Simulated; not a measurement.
**Run report: Si2H7OF, molecular dynamics (part 1 of 4)**

The run: molecular dynamics of Si2H7OF. Method and program: RHF/6-31G*.

It belongs to a series of runs on one base structure; here: dynamics from the highest image of the converged band. Figures and captions count atoms from 1; the log counts them from 0 in places.

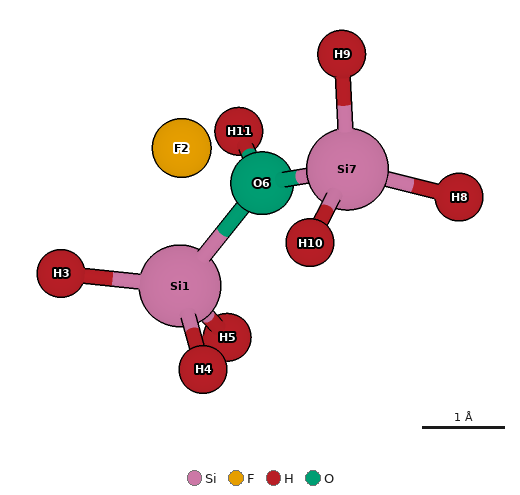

Figure 1. The input geometry (ball-and-stick view, seen at a tilt; atoms are numbered from 1 in the order of the input).

### The input
```yaml
crystal:
  periodic: [false, false, false]
  atoms:
    - { symbol: Si, position_ang: [-0.080721, -0.039508, -0.183666] }
    - { symbol: F, position_ang: [0.122826, -0.503932, 1.706823] }
    - { symbol: H, position_ang: [0.458855, 1.282214, 0.147883] }
    - { symbol: H, position_ang: [-0.707257, 0.205761, -1.519309] }
    - { symbol: H, position_ang: [0.841284, -1.140963, -0.479229] }
    - { symbol: O, position_ang: [-1.680538, -0.469078, 0.565404] }
    - { symbol: Si, position_ang: [-3.288716, -0.734168, 0.147996] }
    - { symbol: H, position_ang: [-3.457518, -2.138863, -0.244274] }
    - { symbol: H, position_ang: [-4.090428, -0.434776, 1.340425] }
    - { symbol: H, position_ang: [-3.621987, 0.163697, -0.960345] }
    - { symbol: H, position_ang: [-1.077501, -0.623182, 1.474996] }
basis:
  gaussian: { orbitals: "6-31G*" }
hamiltonian:
  xc: hf
md:
  timestep: 0.5
  n_steps: 200
  ensemble: nve
  temperature: 300.0
  initial_velocities: maxwell_boltzmann
  seed: 4658
```

Run on 1 thread of Arm Neoverse V2, 24 GiB of memory available, shared host.

Run as:
```bash
dft run input.yaml --threads 1 --pin off --max-ram 2048MiB --backend cpu --events-out ev --progress --plain --runs-dir out
```

### The program's output
```
Engine: dft, aarch64-unknown-linux-gnu
Functional definition: HF
  exchange = exact_x
  correlation = 0
862 factors; integrals over basis functions are off by at most 6.6e-4 eV
mean field evaluation 1: about -20575.1334 eV, gradient 3.4e1 eV
mean field evaluation 2: about -20575.2183 eV, gradient 3.4e1 eV
mean field evaluation 4: about -20577.7043 eV, gradient 2.6e0 eV
mean field evaluation 8: about -20577.7318 eV, gradient 2.1e-1 eV
mean field -20577.73189073 eV, -756.2176988965 hartree, gradient 1.3e-5 eV, S^2 0.000000; 0 other end points of the search recorded, 0 dependent functions left out
the calculation of the forces begins
reference -20577.73189073 eV, -756.2176988965 hartree; 26, 26 occupied and 56, 56 virtual orbitals, 862 factors
md step     0: t =     0.00 fs  T =   300.0 K  F+E_penalty+E_count = -20577.73189073 eV  E_kin = 0.349002 eV  conserved = -20577.38288873 eV  (32 SCF iters)
these checks for a lower state are left out or cut short: starts, cluster_reference, orbital_swaps, neighbouring_geometries, increment
862 factors; integrals over basis functions are off by at most 6.4e-4 eV
mean field evaluation 16: about -20577.7285 eV, gradient 2.2e-4 eV
mean field -20577.72845823 eV, -756.2175727546 hartree, gradient 2.4e-5 eV, S^2 0.000000; 0 other end points of the search recorded, 0 dependent functions left out
the calculation of the forces begins
reference -20577.72845823 eV, -756.2175727546 hartree; 26, 26 occupied and 56, 56 virtual orbitals, 862 factors
md step     1: t =     0.50 fs  T =   297.1 K  F+E_penalty+E_count = -20577.72845823 eV  E_kin = 0.345615 eV  conserved = -20577.38284335 eV  (31 SCF iters)
[... from here on the SCF iterations and repeated set-up lines of each step are left out, up to the last step ...]
md step     2: t =     1.00 fs  T =   288.4 K  F+E_penalty+E_count = -20577.71830748 eV  E_kin = 0.335556 eV  conserved = -20577.38275104 eV  (31 SCF iters)
md step     3: t =     1.50 fs  T =   275.2 K  F+E_penalty+E_count = -20577.70283208 eV  E_kin = 0.320206 eV  conserved = -20577.38262614 eV  (31 SCF iters)
md step     4: t =     2.00 fs  T =   259.1 K  F+E_penalty+E_count = -20577.68395478 eV  E_kin = 0.301469 eV  conserved = -20577.38248595 eV  (32 SCF iters)
md step     5: t =     2.50 fs  T =   242.0 K  F+E_penalty+E_count = -20577.66385877 eV  E_kin = 0.281511 eV  conserved = -20577.38234768 eV  (32 SCF iters)
md step     6: t =     3.00 fs  T =   225.6 K  F+E_penalty+E_count = -20577.64471626 eV  E_kin = 0.262489 eV  conserved = -20577.38222699 eV  (33 SCF iters)
md step     7: t =     3.50 fs  T =   211.7 K  F+E_penalty+E_count = -20577.62844409 eV  E_kin = 0.246307 eV  conserved = -20577.38213702 eV  (32 SCF iters)
md step     8: t =     4.00 fs  T =   201.5 K  F+E_penalty+E_count = -20577.61650249 eV  E_kin = 0.234413 eV  conserved = -20577.38208911 eV  (32 SCF iters)
md step     9: t =     4.50 fs  T =   195.7 K  F+E_penalty+E_count = -20577.60973411 eV  E_kin = 0.227641 eV  conserved = -20577.38209282 eV  (32 SCF iters)
md step    10: t =     5.00 fs  T =   194.3 K  F+E_penalty+E_count = -20577.60823542 eV  E_kin = 0.226078 eV  conserved = -20577.38215710 eV  (32 SCF iters)
md step    11: t =     5.50 fs  T =   196.8 K  F+E_penalty+E_count = -20577.61125326 eV  E_kin = 0.228965 eV  conserved = -20577.38228794 eV  (33 SCF iters)
md step    12: t =     6.00 fs  T =   201.7 K  F+E_penalty+E_count = -20577.61713868 eV  E_kin = 0.234657 eV  conserved = -20577.38248153 eV  (32 SCF iters)
md step    13: t =     6.50 fs  T =   207.0 K  F+E_penalty+E_count = -20577.62346544 eV  E_kin = 0.240756 eV  conserved = -20577.38270917 eV  (32 SCF iters)
md step    14: t =     7.00 fs  T =   210.3 K  F+E_penalty+E_count = -20577.62752311 eV  E_kin = 0.244624 eV  conserved = -20577.38289883 eV  (33 SCF iters)
md step    15: t =     7.50 fs  T =   210.2 K  F+E_penalty+E_count = -20577.62741336 eV  E_kin = 0.244478 eV  conserved = -20577.38293560 eV  (32 SCF iters)
md step    16: t =     8.00 fs  T =   207.1 K  F+E_penalty+E_count = -20577.62368189 eV  E_kin = 0.240968 eV  conserved = -20577.38271405 eV  (32 SCF iters)
md step    17: t =     8.50 fs  T =   204.9 K  F+E_penalty+E_count = -20577.62065408 eV  E_kin = 0.238400 eV  conserved = -20577.38225396 eV  (32 SCF iters)
md step    18: t =     9.00 fs  T =   209.8 K  F+E_penalty+E_count = -20577.62584461 eV  E_kin = 0.244058 eV  conserved = -20577.38178699 eV  (32 SCF iters)
md step    19: t =     9.50 fs  T =   227.6 K  F+E_penalty+E_count = -20577.64638693 eV  E_kin = 0.264733 eV  conserved = -20577.38165385 eV  (31 SCF iters)
md step    20: t =    10.00 fs  T =   259.7 K  F+E_penalty+E_count = -20577.68414955 eV  E_kin = 0.302137 eV  conserved = -20577.38201254 eV  (33 SCF iters)
md step    21: t =    10.50 fs  T =   301.7 K  F+E_penalty+E_count = -20577.73361698 eV  E_kin = 0.350950 eV  conserved = -20577.38266720 eV  (32 SCF iters)
md step    22: t =    11.00 fs  T =   345.2 K  F+E_penalty+E_count = -20577.78482065 eV  E_kin = 0.401580 eV  conserved = -20577.38324038 eV  (32 SCF iters)
md step    23: t =    11.50 fs  T =   382.9 K  F+E_penalty+E_count = -20577.82891645 eV  E_kin = 0.445442 eV  conserved = -20577.38347472 eV  (32 SCF iters)
md step    24: t =    12.00 fs  T =   411.6 K  F+E_penalty+E_count = -20577.86213871 eV  E_kin = 0.478789 eV  conserved = -20577.38334987 eV  (32 SCF iters)
md step    25: t =    12.50 fs  T =   432.6 K  F+E_penalty+E_count = -20577.88628704 eV  E_kin = 0.503288 eV  conserved = -20577.38299952 eV  (33 SCF iters)
md step    26: t =    13.00 fs  T =   450.6 K  F+E_penalty+E_count = -20577.90678210 eV  E_kin = 0.524189 eV  conserved = -20577.38259268 eV  (32 SCF iters)
md step    27: t =    13.50 fs  T =   470.8 K  F+E_penalty+E_count = -20577.93002906 eV  E_kin = 0.547756 eV  conserved = -20577.38227303 eV  (33 SCF iters)
md step    28: t =    14.00 fs  T =   497.6 K  F+E_penalty+E_count = -20577.96107668 eV  E_kin = 0.578923 eV  conserved = -20577.38215339 eV  (33 SCF iters)
md step    29: t =    14.50 fs  T =   532.5 K  F+E_penalty+E_count = -20578.00178433 eV  E_kin = 0.619467 eV  conserved = -20577.38231783 eV  (32 SCF iters)
md step    30: t =    15.00 fs  T =   573.1 K  F+E_penalty+E_count = -20578.04953901 eV  E_kin = 0.666739 eV  conserved = -20577.38279956 eV  (33 SCF iters)
md step    31: t =    15.50 fs  T =   613.2 K  F+E_penalty+E_count = -20578.09692041 eV  E_kin = 0.713406 eV  conserved = -20577.38351411 eV  (33 SCF iters)
md step    32: t =    16.00 fs  T =   644.0 K  F+E_penalty+E_count = -20578.13332910 eV  E_kin = 0.749162 eV  conserved = -20577.38416737 eV  (32 SCF iters)
md step    33: t =    16.50 fs  T =   658.0 K  F+E_penalty+E_count = -20578.14977204 eV  E_kin = 0.765509 eV  conserved = -20577.38426289 eV  (33 SCF iters)
md step    34: t =    17.00 fs  T =   655.7 K  F+E_penalty+E_count = -20578.14626240 eV  E_kin = 0.762841 eV  conserved = -20577.38342182 eV  (31 SCF iters)
md step    35: t =    17.50 fs  T =   648.7 K  F+E_penalty+E_count = -20578.13669580 eV  E_kin = 0.754704 eV  conserved = -20577.38199167 eV  (31 SCF iters)
md step    36: t =    18.00 fs  T =   654.7 K  F+E_penalty+E_count = -20578.14280938 eV  E_kin = 0.761659 eV  conserved = -20577.38114992 eV  (32 SCF iters)
md step    37: t =    18.50 fs  T =   683.6 K  F+E_penalty+E_count = -20578.17697325 eV  E_kin = 0.795214 eV  conserved = -20577.38175903 eV  (30 SCF iters)
md step    38: t =    19.00 fs  T =   728.0 K  F+E_penalty+E_count = -20578.23015263 eV  E_kin = 0.846891 eV  conserved = -20577.38326119 eV  (31 SCF iters)
md step    39: t =    19.50 fs  T =   769.7 K  F+E_penalty+E_count = -20578.27979440 eV  E_kin = 0.895421 eV  conserved = -20577.38437388 eV  (31 SCF iters)
md step    40: t =    20.00 fs  T =   794.2 K  F+E_penalty+E_count = -20578.30836823 eV  E_kin = 0.923907 eV  conserved = -20577.38446113 eV  (31 SCF iters)
md step    41: t =    20.50 fs  T =   799.2 K  F+E_penalty+E_count = -20578.31348451 eV  E_kin = 0.929714 eV  conserved = -20577.38377006 eV  (31 SCF iters)
md step    42: t =    21.00 fs  T =   792.7 K  F+E_penalty+E_count = -20578.30505475 eV  E_kin = 0.922203 eV  conserved = -20577.38285181 eV  (31 SCF iters)
md step    43: t =    21.50 fs  T =   786.5 K  F+E_penalty+E_count = -20578.29711112 eV  E_kin = 0.914978 eV  conserved = -20577.38213300 eV  (31 SCF iters)
md step    44: t =    22.00 fs  T =   790.1 K  F+E_penalty+E_count = -20578.30093422 eV  E_kin = 0.919100 eV  conserved = -20577.38183425 eV  (30 SCF iters)
md step    45: t =    22.50 fs  T =   807.3 K  F+E_penalty+E_count = -20578.32124566 eV  E_kin = 0.939212 eV  conserved = -20577.38203322 eV  (32 SCF iters)
md step    46: t =    23.00 fs  T =   835.7 K  F+E_penalty+E_count = -20578.35486268 eV  E_kin = 0.972170 eV  conserved = -20577.38269248 eV  (31 SCF iters)
md step    47: t =    23.50 fs  T =   866.4 K  F+E_penalty+E_count = -20578.39147076 eV  E_kin = 1.007864 eV  conserved = -20577.38360716 eV  (31 SCF iters)
md step    48: t =    24.00 fs  T =   887.9 K  F+E_penalty+E_count = -20578.41726588 eV  E_kin = 1.032952 eV  conserved = -20577.38431396 eV  (31 SCF iters)
md step    49: t =    24.50 fs  T =   892.5 K  F+E_penalty+E_count = -20578.42243330 eV  E_kin = 1.038253 eV  conserved = -20577.38417985 eV  (31 SCF iters)
md step    50: t =    25.00 fs  T =   883.2 K  F+E_penalty+E_count = -20578.41045676 eV  E_kin = 1.027519 eV  conserved = -20577.38293771 eV  (31 SCF iters)
md step    51: t =    25.50 fs  T =   876.4 K  F+E_penalty+E_count = -20578.40099335 eV  E_kin = 1.019597 eV  conserved = -20577.38139602 eV  (31 SCF iters)
md step    52: t =    26.00 fs  T =   890.6 K  F+E_penalty+E_count = -20578.41708532 eV  E_kin = 1.036029 eV  conserved = -20577.38105652 eV  (25 SCF iters)
md step    53: t =    26.50 fs  T =   929.4 K  F+E_penalty+E_count = -20578.46361515 eV  E_kin = 1.081250 eV  conserved = -20577.38236487 eV  (31 SCF iters)
md step    54: t =    27.00 fs  T =   977.4 K  F+E_penalty+E_count = -20578.52114372 eV  E_kin = 1.137066 eV  conserved = -20577.38407765 eV  (31 SCF iters)
md step    55: t =    27.50 fs  T =  1013.1 K  F+E_penalty+E_count = -20578.56345959 eV  E_kin = 1.178623 eV  conserved = -20577.38483626 eV  (31 SCF iters)
md step    56: t =    28.00 fs  T =  1025.8 K  F+E_penalty+E_count = -20578.57774913 eV  E_kin = 1.193334 eV  conserved = -20577.38441509 eV  (31 SCF iters)
md step    57: t =    28.50 fs  T =  1019.3 K  F+E_penalty+E_count = -20578.56914964 eV  E_kin = 1.185765 eV  conserved = -20577.38338494 eV  (31 SCF iters)
md step    58: t =    29.00 fs  T =  1006.2 K  F+E_penalty+E_count = -20578.55289802 eV  E_kin = 1.170524 eV  conserved = -20577.38237418 eV  (32 SCF iters)
md step    59: t =    29.50 fs  T =   999.6 K  F+E_penalty+E_count = -20578.54460439 eV  E_kin = 1.162841 eV  conserved = -20577.38176332 eV  (25 SCF iters)
md step    60: t =    30.00 fs  T =  1007.6 K  F+E_penalty+E_count = -20578.55387790 eV  E_kin = 1.172167 eV  conserved = -20577.38171087 eV  (32 SCF iters)
md step    61: t =    30.50 fs  T =  1030.9 K  F+E_penalty+E_count = -20578.58150794 eV  E_kin = 1.199280 eV  conserved = -20577.38222807 eV  (25 SCF iters)
md step    62: t =    31.00 fs  T =  1062.6 K  F+E_penalty+E_count = -20578.61930490 eV  E_kin = 1.236134 eV  conserved = -20577.38317129 eV  (30 SCF iters)
md step    63: t =    31.50 fs  T =  1090.4 K  F+E_penalty+E_count = -20578.65270893 eV  E_kin = 1.268551 eV  conserved = -20577.38415759 eV  (30 SCF iters)
md step    64: t =    32.00 fs  T =  1102.6 K  F+E_penalty+E_count = -20578.66719939 eV  E_kin = 1.282654 eV  conserved = -20577.38454563 eV  (30 SCF iters)
md step    65: t =    32.50 fs  T =  1095.4 K  F+E_penalty+E_count = -20578.65815458 eV  E_kin = 1.274373 eV  conserved = -20577.38378203 eV  (30 SCF iters)
md step    66: t =    33.00 fs  T =  1079.8 K  F+E_penalty+E_count = -20578.63834482 eV  E_kin = 1.256170 eV  conserved = -20577.38217476 eV  (30 SCF iters)
md step    67: t =    33.50 fs  T =  1075.4 K  F+E_penalty+E_count = -20578.63217356 eV  E_kin = 1.251031 eV  conserved = -20577.38114269 eV  (24 SCF iters)
md step    68: t =    34.00 fs  T =  1094.2 K  F+E_penalty+E_count = -20578.65477950 eV  E_kin = 1.272967 eV  conserved = -20577.38181293 eV  (24 SCF iters)
md step    69: t =    34.50 fs  T =  1128.4 K  F+E_penalty+E_count = -20578.69623248 eV  E_kin = 1.312706 eV  conserved = -20577.38352694 eV  (30 SCF iters)
md step    70: t =    35.00 fs  T =  1157.0 K  F+E_penalty+E_count = -20578.73075359 eV  E_kin = 1.346039 eV  conserved = -20577.38471455 eV  (30 SCF iters)
md step    71: t =    35.50 fs  T =  1164.5 K  F+E_penalty+E_count = -20578.73938421 eV  E_kin = 1.354728 eV  conserved = -20577.38465603 eV  (30 SCF iters)
md step    72: t =    36.00 fs  T =  1150.0 K  F+E_penalty+E_count = -20578.72161278 eV  E_kin = 1.337898 eV  conserved = -20577.38371493 eV  (30 SCF iters)
md step    73: t =    36.50 fs  T =  1124.7 K  F+E_penalty+E_count = -20578.69101101 eV  E_kin = 1.308437 eV  conserved = -20577.38257381 eV  (30 SCF iters)
md step    74: t =    37.00 fs  T =  1103.1 K  F+E_penalty+E_count = -20578.66503345 eV  E_kin = 1.283306 eV  conserved = -20577.38172727 eV  (25 SCF iters)
md step    75: t =    37.50 fs  T =  1096.5 K  F+E_penalty+E_count = -20578.65696365 eV  E_kin = 1.275547 eV  conserved = -20577.38141704 eV  (25 SCF iters)
md step    76: t =    38.00 fs  T =  1108.9 K  F+E_penalty+E_count = -20578.67169569 eV  E_kin = 1.289981 eV  conserved = -20577.38171479 eV  (25 SCF iters)
md step    77: t =    38.50 fs  T =  1136.3 K  F+E_penalty+E_count = -20578.70447796 eV  E_kin = 1.321928 eV  conserved = -20577.38255009 eV  (31 SCF iters)
md step    78: t =    39.00 fs  T =  1167.9 K  F+E_penalty+E_count = -20578.74226400 eV  E_kin = 1.358620 eV  conserved = -20577.38364437 eV  (30 SCF iters)
md step    79: t =    39.50 fs  T =  1189.8 K  F+E_penalty+E_count = -20578.76853609 eV  E_kin = 1.384102 eV  conserved = -20577.38443419 eV  (30 SCF iters)
md step    80: t =    40.00 fs  T =  1193.1 K  F+E_penalty+E_count = -20578.77227446 eV  E_kin = 1.388038 eV  conserved = -20577.38423666 eV  (30 SCF iters)
md step    81: t =    40.50 fs  T =  1181.9 K  F+E_penalty+E_count = -20578.75784653 eV  E_kin = 1.374945 eV  conserved = -20577.38290122 eV  (30 SCF iters)
md step    82: t =    41.00 fs  T =  1173.0 K  F+E_penalty+E_count = -20578.74604200 eV  E_kin = 1.364581 eV  conserved = -20577.38146086 eV  (30 SCF iters)
md step    83: t =    41.50 fs  T =  1183.5 K  F+E_penalty+E_count = -20578.75821386 eV  E_kin = 1.376809 eV  conserved = -20577.38140438 eV  (31 SCF iters)
md step    84: t =    42.00 fs  T =  1214.0 K  F+E_penalty+E_count = -20578.79511004 eV  E_kin = 1.412272 eV  conserved = -20577.38283853 eV  (30 SCF iters)
md step    85: t =    42.50 fs  T =  1247.3 K  F+E_penalty+E_count = -20578.83540529 eV  E_kin = 1.451072 eV  conserved = -20577.38433335 eV  (30 SCF iters)
md step    86: t =    43.00 fs  T =  1264.7 K  F+E_penalty+E_count = -20578.85596221 eV  E_kin = 1.471244 eV  conserved = -20577.38471866 eV  (30 SCF iters)
md step    87: t =    43.50 fs  T =  1259.8 K  F+E_penalty+E_count = -20578.84954951 eV  E_kin = 1.465530 eV  conserved = -20577.38401920 eV  (31 SCF iters)
md step    88: t =    44.00 fs  T =  1240.2 K  F+E_penalty+E_count = -20578.82570750 eV  E_kin = 1.442813 eV  conserved = -20577.38289435 eV  (30 SCF iters)
md step    89: t =    44.50 fs  T =  1220.1 K  F+E_penalty+E_count = -20578.80135275 eV  E_kin = 1.419397 eV  conserved = -20577.38195606 eV  (31 SCF iters)
md step    90: t =    45.00 fs  T =  1211.8 K  F+E_penalty+E_count = -20578.79128698 eV  E_kin = 1.409787 eV  conserved = -20577.38150033 eV  (25 SCF iters)
md step    91: t =    45.50 fs  T =  1221.6 K  F+E_penalty+E_count = -20578.80274667 eV  E_kin = 1.421094 eV  conserved = -20577.38165305 eV  (25 SCF iters)
md step    92: t =    46.00 fs  T =  1247.2 K  F+E_penalty+E_count = -20578.83331107 eV  E_kin = 1.450929 eV  conserved = -20577.38238180 eV  (25 SCF iters)
md step    93: t =    46.50 fs  T =  1279.1 K  F+E_penalty+E_count = -20578.87152623 eV  E_kin = 1.488043 eV  conserved = -20577.38348353 eV  (30 SCF iters)
md step    94: t =    47.00 fs  T =  1303.2 K  F+E_penalty+E_count = -20578.90050905 eV  E_kin = 1.516014 eV  conserved = -20577.38449486 eV  (29 SCF iters)
md step    95: t =    47.50 fs  T =  1307.3 K  F+E_penalty+E_count = -20578.90556198 eV  E_kin = 1.520836 eV  conserved = -20577.38472571 eV  (30 SCF iters)
md step    96: t =    48.00 fs  T =  1290.1 K  F+E_penalty+E_count = -20578.88458715 eV  E_kin = 1.500864 eV  conserved = -20577.38372304 eV  (30 SCF iters)
md step    97: t =    48.50 fs  T =  1265.1 K  F+E_penalty+E_count = -20578.85385841 eV  E_kin = 1.471791 eV  conserved = -20577.38206699 eV  (30 SCF iters)
md step    98: t =    49.00 fs  T =  1252.5 K  F+E_penalty+E_count = -20578.83836239 eV  E_kin = 1.457061 eV  conserved = -20577.38130139 eV  (24 SCF iters)
md step    99: t =    49.50 fs  T =  1261.2 K  F+E_penalty+E_count = -20578.84939948 eV  E_kin = 1.467164 eV  conserved = -20577.38223522 eV  (24 SCF iters)
md step   100: t =    50.00 fs  T =  1280.3 K  F+E_penalty+E_count = -20578.87327988 eV  E_kin = 1.489433 eV  conserved = -20577.38384662 eV  (30 SCF iters)
md step   101: t =    50.50 fs  T =  1290.2 K  F+E_penalty+E_count = -20578.88563894 eV  E_kin = 1.500993 eV  conserved = -20577.38464578 eV  (30 SCF iters)
md step   102: t =    51.00 fs  T =  1279.9 K  F+E_penalty+E_count = -20578.87322888 eV  E_kin = 1.489002 eV  conserved = -20577.38422654 eV  (30 SCF iters)
md step   103: t =    51.50 fs  T =  1253.3 K  F+E_penalty+E_count = -20578.84110191 eV  E_kin = 1.457971 eV  conserved = -20577.38313115 eV  (30 SCF iters)
md step   104: t =    52.00 fs  T =  1223.5 K  F+E_penalty+E_count = -20578.80537734 eV  E_kin = 1.423330 eV  conserved = -20577.38204760 eV  (30 SCF iters)
md step   105: t =    52.50 fs  T =  1204.6 K  F+E_penalty+E_count = -20578.78272957 eV  E_kin = 1.401320 eV  conserved = -20577.38140967 eV  (31 SCF iters)
md step   106: t =    53.00 fs  T =  1205.0 K  F+E_penalty+E_count = -20578.78320478 eV  E_kin = 1.401814 eV  conserved = -20577.38139075 eV  (25 SCF iters)
```

Timing: the run behind this (11 atoms in its input) took 4.2 min on one thread of Arm Neoverse V2. The machine was shared, so the time is rough. The program was a development build.
